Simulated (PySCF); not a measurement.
# C₆H₆ClFO: magnetic properties

What do calculations give for the magnetic properties of C₆H₆ClFO (`C#C/C(=C/Cl)[C@H](F)CO`)?

Programs: PySCF 2.14.0, with routines of our own; each step states its level. All values are computed. Atoms count from 0.

## 1. The starting structure

15 atoms, charge 0, multiplicity 1; geometry from: GFN2-xTB.

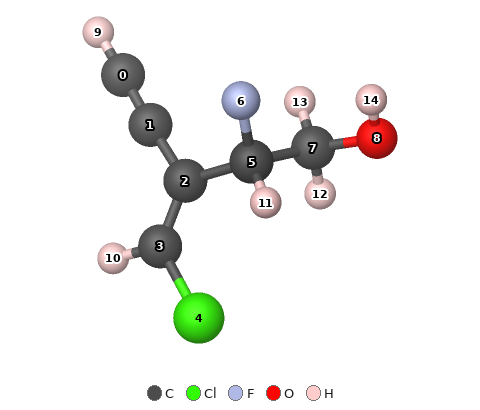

The starting geometry (carbon dark grey, chlorine green, fluorine light blue, oxygen red, hydrogen pink).

## 2. Magnetic properties: GIAO CAM-B3LYP/pcSseg-1

Job settings and geometry (Å):

```
{"job": {"kind": "mag", "xc": "CAM-B3LYP", "basis": "pcSseg-1", "isotopologues": 0}, "charge": 0, "multiplicity": 1}
C      2.453984    -1.434961    -0.153461
C      1.698486    -0.502975    -0.202216
C      0.763004     0.557167    -0.200954
C      0.995600     1.655097    -0.925206
Cl    -0.076532     2.988524    -1.012179
C     -0.482067     0.344544     0.618657
F     -0.154282    -0.193254     1.853921
C     -1.444579    -0.634566    -0.071695
O     -2.671719    -0.721386     0.593954
H      3.129359    -2.237116    -0.123968
H      1.889835     1.766235    -1.518512
H     -0.986962     1.294912     0.826358
H     -1.661299    -0.276138    -1.079955
H     -0.950607    -1.614974    -0.135104
H     -2.506637    -0.983117     1.508446
```

Level: GIAO CAM-B3LYP/pcSseg-1 magnetisability, rotational g tensor and spin-rotation constants, non-relativistic, gas phase.

On the command line:

```
OMP_NUM_THREADS=1 python excited_run.py task.json out
```

This one command runs all jobs of the session in turn.

Log:

```text
coarse grid: 14032 points
cycle   1  E = -866.9706483281  dE =  1.548e+00  |g| = 8.572e-01  |ddm| = 3.798e+00
cycle   2  E = -866.9059716911  dE =  6.468e-02  |g| = 1.094e+00  |ddm| = 1.829e+00
cycle   3  E = -867.1089562797  dE = -2.030e-01  |g| = 8.810e-02  |ddm| = 1.063e+00
cycle   4  E = -867.1097035033  dE = -7.472e-04  |g| = 6.901e-02  |ddm| = 1.237e-01
cycle   5  E = -867.1107817288  dE = -1.078e-03  |g| = 1.535e-02  |ddm| = 5.688e-02
cycle   6  E = -867.1108341154  dE = -5.239e-05  |g| = 3.688e-03  |ddm| = 1.869e-02
cycle   7  E = -867.1108370241  dE = -2.909e-06  |g| = 1.176e-03  |ddm| = 4.215e-03
final grid: 134040 points
cycle   8  E = -867.1943682391  dE = -3.345e-05  |g| = 5.077e-03  |ddm| = 2.726e-02
cycle   9  E = -867.1943670964  dE =  1.143e-06  |g| = 6.093e-03  |ddm| = 9.954e-03
cycle  10  E = -867.1943728599  dE = -5.763e-06  |g| = 4.585e-04  |ddm| = 4.931e-03
cycle  11  E = -867.1943728941  dE = -3.419e-08  |g| = 2.052e-04  |ddm| = 5.820e-04
cycle  12  E = -867.1943729017  dE = -7.621e-09  |g| = 8.496e-05  |ddm| = 2.155e-04
cycle  13  E = -867.1943729033  dE = -1.597e-09  |g| = 2.575e-05  |ddm| = 8.319e-05
cycle  14  E = -867.1943729034  dE = -1.660e-10  |g| = 4.280e-06  |ddm| = 2.993e-05
converged SCF energy = -867.1943729034

Magnetisability tensor (1e-30 J/T^2)
    -1405.12       24.77      -36.96
       24.77    -1388.81       -9.10
      -36.96       -9.10    -1416.05
isotropic -1403.33   principal values   -1449.58  -1405.61  -1354.80
isotropic susceptibility -84.510 1e-6 cm^3/mol

Inertial axes            a          b          c
rot. const./GHz      1.4292     1.0533     0.7021
chi total           -82.539    -85.025    -85.967
chi diamagnetic    -913.510  -1152.075  -1700.648
chi paramagnetic    830.971   1067.050   1614.681
quadrupole/D A        2.704      1.709     -4.413
g nuclear            0.5425     0.5182     0.5275
g electronic        -0.5579    -0.5280    -0.5326
g total             -0.0154    -0.0098    -0.0051

Spin-rotation constants (kHz, H = +C I.J)
atom  isotope        aa         bb         cc
  4   35Cl        0.440      0.234      0.139
  6    19F        0.636      0.379      0.279
  9     1H       -0.106     -0.011     -0.082
 10     1H       -0.071      0.026     -0.067
 11     1H       -0.080     -0.000     -0.049
 12     1H       -0.062     -0.116     -0.007
 13     1H       -0.029     -0.049     -0.055
 14     1H       -0.096     -0.129     -0.032
  0    13C*       0.368      0.191      0.235
  1    13C*       0.367      0.110      0.255
  2    13C*       0.441      0.508      0.122
  3    13C*       0.458      0.520      0.140
  5    13C*       0.376      0.300      0.173
  7    13C*       0.325      0.221      0.166
  8    17O*      -0.119     -0.080     -0.032
* in the singly substituted isotopologue
```

Run time: 43 s. Hardware: 1 thread of Intel Xeon 6975P-C, shared host; peak memory 1.1 GiB.

From this job:

```csv
quantity,value
magnetisability,-1403·10⁻³⁰ J/T²
molar susceptibility,-84.5·10⁻⁶ cm³/mol
"rotational g (a, b, c)","-0.0154, -0.0098, -0.0051"
```

## 3. Magnetic properties: GIAO B3LYP/pcseg-1

Settings changed since step 2:

```diff
@@ -1,2 +1,2 @@
-{"job": {"kind": "mag", "xc": "CAM-B3LYP", "basis": "pcSseg-1", "isotopologues": 0}, "charge": 0, "multiplicity": 1}
+{"job": {"kind": "mag", "xc": "B3LYP", "basis": "pcseg-1", "scf": {"damp": 0.3}}, "charge": 0, "multiplicity": 1}
 C      2.453984    -1.434961    -0.153461
```

With the program's defaults for keys left out, this is: GIAO B3LYP/pcseg-1 magnetisability, rotational g tensor and spin-rotation constants, non-relativistic, gas phase.

Log:

```text
damping 0.30 in the first 6 cycles
final grid: 134040 points
cycle   1  E = -867.2198066746  dE =  1.340e+00  |g| = 7.647e-01  |ddm| = 4.515e+00
cycle   2  E = -867.2593837702  dE = -3.958e-02  |g| = 6.218e-01  |ddm| = 1.420e+00
cycle   3  E = -867.2670887182  dE = -7.705e-03  |g| = 5.686e-01  |ddm| = 1.184e+00
cycle   4  E = -867.2540730099  dE =  1.302e-02  |g| = 5.926e-01  |ddm| = 1.203e+00
cycle   5  E = -867.2181906590  dE =  3.588e-02  |g| = 6.876e-01  |ddm| = 1.325e+00
cycle   6  E = -866.7494022165  dE =  4.688e-01  |g| = 1.471e+00  |ddm| = 2.336e+00
cycle   7  E = -865.2064588226  dE =  1.543e+00  |g| = 2.748e+00  |ddm| = 4.834e+00
cycle   8  E = -867.3270664940  dE = -2.121e+00  |g| = 1.807e-01  |ddm| = 3.503e+00
cycle   9  E = -867.3302465243  dE = -3.180e-03  |g| = 1.320e-01  |ddm| = 2.763e-01
cycle  10  E = -867.3343755081  dE = -4.129e-03  |g| = 2.340e-02  |ddm| = 1.547e-01
cycle  11  E = -867.3344400719  dE = -6.456e-05  |g| = 1.310e-02  |ddm| = 2.857e-02
cycle  12  E = -867.3344790645  dE = -3.899e-05  |g| = 2.041e-03  |ddm| = 1.273e-02
cycle  13  E = -867.3344798916  dE = -8.270e-07  |g| = 1.023e-03  |ddm| = 3.768e-03
cycle  14  E = -867.3344801791  dE = -2.876e-07  |g| = 1.935e-04  |ddm| = 1.418e-03
cycle  15  E = -867.3344801872  dE = -8.091e-09  |g| = 7.402e-05  |ddm| = 3.193e-04
cycle  16  E = -867.3344801883  dE = -1.049e-09  |g| = 2.651e-05  |ddm| = 1.033e-04
cycle  17  E = -867.3344801884  dE = -1.583e-10  |g| = 1.124e-05  |ddm| = 3.911e-05
converged SCF energy = -867.3344801884

Magnetisability tensor (1e-30 J/T^2)
    -1393.69       26.15      -36.10
       26.15    -1377.45       -9.97
      -36.10       -9.97    -1402.02
isotropic -1391.05   principal values   -1436.19  -1395.20  -1341.76
isotropic susceptibility -83.771 1e-6 cm^3/mol

Inertial axes            a          b          c
rot. const./GHz      1.4292     1.0533     0.7021
chi total           -81.760    -84.395    -85.158
chi diamagnetic    -913.553  -1152.246  -1700.734
chi paramagnetic    831.793   1067.852   1615.576
quadrupole/D A        2.608      1.830     -4.438
g nuclear            0.5425     0.5182     0.5275
g electronic        -0.5585    -0.5284    -0.5329
g total             -0.0160    -0.0102    -0.0053

Spin-rotation constants (kHz, H = +C I.J)
atom  isotope        aa         bb         cc
  4   35Cl        0.446      0.250      0.136
  6    19F        0.660      0.419      0.304
  9     1H       -0.107     -0.010     -0.083
 10     1H       -0.071      0.024     -0.068
 11     1H       -0.081     -0.001     -0.050
 12     1H       -0.062     -0.117     -0.007
 13     1H       -0.030     -0.049     -0.056
 14     1H       -0.098     -0.133     -0.033
  0    13C*       0.333      0.180      0.209
  1    13C*       0.336      0.108      0.230
  2    13C*       0.435      0.472      0.119
  3    13C*       0.448      0.479      0.134
  5    13C*       0.360      0.292      0.167
  7    13C*       0.312      0.208      0.159
  8    17O*      -0.123     -0.081     -0.038
* in the singly substituted isotopologue
```

Wall time 28 s (1 thread of Intel Xeon 6975P-C, shared host); peak memory 0.83 GiB.

Key values:

```csv
quantity,value
magnetisability,-1391·10⁻³⁰ J/T²
molar susceptibility,-83.8·10⁻⁶ cm³/mol
"rotational g (a, b, c)","-0.0160, -0.0102, -0.0053"
```

## 4. Magnetic properties: GIAO KT3/def2-SVP

Job settings and geometry (Å):

```
{"job": {"kind": "mag", "xc": "KT3", "basis": "def2-SVP", "scf": {"max_cycle": 54}}, "charge": 0, "multiplicity": 1}
C      3.190179    -1.865449    -0.199499
C      2.208032    -0.653867    -0.262881
C      0.991905     0.724317    -0.261240
C      1.294280     2.151626    -1.202768
Cl    -0.099492     3.885081    -1.315833
C     -0.626687     0.447907     0.804254
F     -0.200567    -0.251230     2.410097
C     -1.877953    -0.824936    -0.093204
O     -3.473235    -0.937802     0.772140
H      4.068167    -2.908251    -0.161158
H      2.456786     2.296106    -1.974066
H     -1.283051     1.683386     1.074265
H     -2.159689    -0.358979    -1.403942
H     -1.235789    -2.099466    -0.175635
H     -3.258628    -1.278052     1.960980
```

With the program's defaults for keys left out, this is: GIAO KT3/def2-SVP magnetisability, rotational g tensor and spin-rotation constants, non-relativistic, gas phase.

Log:

```text
final grid: 134040 points
cycle   1  E = -874.6806919682  dE = -5.370e-01  |g| = 1.405e+00  |ddm| = 3.441e+00
cycle   2  E = -853.1139477632  dE =  2.157e+01  |g| = 6.345e+00  |ddm| = 6.872e+00
cycle   3  E = -872.3734252054  dE = -1.926e+01  |g| = 2.490e+00  |ddm| = 6.921e+00
cycle   4  E = -874.3177778827  dE = -1.944e+00  |g| = 1.437e+00  |ddm| = 4.268e+00
cycle   5  E = -874.3568399875  dE = -3.906e-02  |g| = 1.381e+00  |ddm| = 3.042e+00
cycle   6  E = -875.0872748638  dE = -7.304e-01  |g| = 5.688e-01  |ddm| = 1.878e+00
cycle   7  E = -874.9382087015  dE =  1.491e-01  |g| = 8.928e-01  |ddm| = 1.112e+00
cycle   8  E = -875.1378554788  dE = -1.996e-01  |g| = 3.943e-01  |ddm| = 8.675e-01
cycle   9  E = -875.1800315418  dE = -4.218e-02  |g| = 1.239e-01  |ddm| = 3.993e-01
cycle  10  E = -875.1842786238  dE = -4.247e-03  |g| = 3.280e-02  |ddm| = 1.224e-01
cycle  11  E = -875.1840285980  dE =  2.500e-04  |g| = 4.444e-02  |ddm| = 7.463e-02
cycle  12  E = -875.1845641973  dE = -5.356e-04  |g| = 1.658e-02  |ddm| = 5.274e-02
cycle  13  E = -875.1846277890  dE = -6.359e-05  |g| = 7.630e-03  |ddm| = 1.871e-02
cycle  14  E = -875.1846461742  dE = -1.839e-05  |g| = 2.339e-03  |ddm| = 9.604e-03
cycle  15  E = -875.1846467512  dE = -5.770e-07  |g| = 1.732e-03  |ddm| = 2.937e-03
cycle  16  E = -875.1846475463  dE = -7.951e-07  |g| = 6.153e-04  |ddm| = 1.713e-03
cycle  17  E = -875.1846475105  dE =  3.578e-08  |g| = 7.694e-04  |ddm| = 1.439e-03
cycle  18  E = -875.1846476463  dE = -1.358e-07  |g| = 4.228e-04  |ddm| = 9.259e-04
cycle  19  E = -875.1846477016  dE = -5.521e-08  |g| = 5.643e-05  |ddm| = 4.058e-04
cycle  20  E = -875.1846477019  dE = -3.724e-10  |g| = 4.767e-05  |ddm| = 8.905e-05
cycle  21  E = -875.1846477018  dE =  1.567e-10  |g| = 4.974e-05  |ddm| = 8.714e-05
cycle  22  E = -875.1846477023  dE = -5.523e-10  |g| = 2.910e-05  |ddm| = 7.464e-05
converged SCF energy = -875.1846477023

Magnetisability tensor (1e-30 J/T^2)
    -1229.63       26.32      -17.10
       26.32    -1140.82      -25.88
      -17.10      -25.88    -1185.49
isotropic -1185.31   principal values   -1238.91  -1196.89  -1120.14
isotropic susceptibility -71.381 1e-6 cm^3/mol

Inertial axes            a          b          c
rot. const./GHz      0.8457     0.6233     0.4154
chi total           -67.473    -74.356    -72.314
chi diamagnetic   -1465.547  -1876.422  -2796.568
chi paramagnetic   1398.074   1802.066   2724.253
quadrupole/D A       -0.217     11.177    -10.960
g nuclear            0.5425     0.5182     0.5275
g electronic        -0.5555    -0.5276    -0.5317
g total             -0.0129    -0.0095    -0.0042

Spin-rotation constants (kHz, H = +C I.J)
atom  isotope        aa         bb         cc
  4   35Cl        0.563      0.389      0.470
  6    19F        2.533      2.780      1.191
  9     1H       -0.013      0.007     -0.020
 10     1H        0.010      0.015     -0.019
 11     1H       -0.017      0.008     -0.012
 12     1H       -0.009     -0.033      0.003
 13     1H        0.003     -0.006     -0.017
 14     1H       -0.012     -0.048      0.005
  0    13C*       0.322      0.158      0.156
  1    13C*       0.247      0.108      0.174
  2    13C*       0.456      0.398      0.157
  3    13C*       0.648      0.362      0.156
  5    13C*       0.391      0.311      0.178
  7    13C*       0.348      0.236      0.166
  8    17O*      -0.427     -0.228     -0.216
* in the singly substituted isotopologue
```

Run time: 35 s. Hardware: 1 thread of Intel Xeon 6975P-C, shared host; peak memory 0.63 GiB.

A normal end doesn't make this result sound: all coordinates were scaled by 1.3.

## 5. The levels compared

```csv
level,ξ (10⁻³⁰ J/T²),g(a),g(b),gap (eV),functions,time
GIAO CAM-B3LYP/pcSseg-1,-1403,-0.0154,-0.0098,8.14,190,43 s
GIAO B3LYP/pcseg-1,-1391,-0.0160,-0.0102,5.36,160,28 s
```

## 6. Outcome

| quantity | value |
| --- | --- |
| magnetisability (step 2, GIAO CAM-B3LYP/pcSseg-1) | -1403·10⁻³⁰ J/T² |
| molar susceptibility (step 2, GIAO CAM-B3LYP/pcSseg-1) | -84.5·10⁻⁶ cm³/mol |
| rotational g (a, b, c) (step 2, GIAO CAM-B3LYP/pcSseg-1) | -0.0154, -0.0098, -0.0051 |
| magnetisability over the levels | -1403 to -1391·10⁻³⁰ J/T² |
| runs | 0 failed, 1 ended on unsound input |

The magnetisability spreads by 0.9 % over 2 levels, from GIAO CAM-B3LYP/pcSseg-1 (43 s) to GIAO B3LYP/pcseg-1 (28 s); the runs took 28 s to 43 s. Two levels can agree by chance, so this spread shows no convergence. Vibrational averaging and real surroundings are missing from these values.
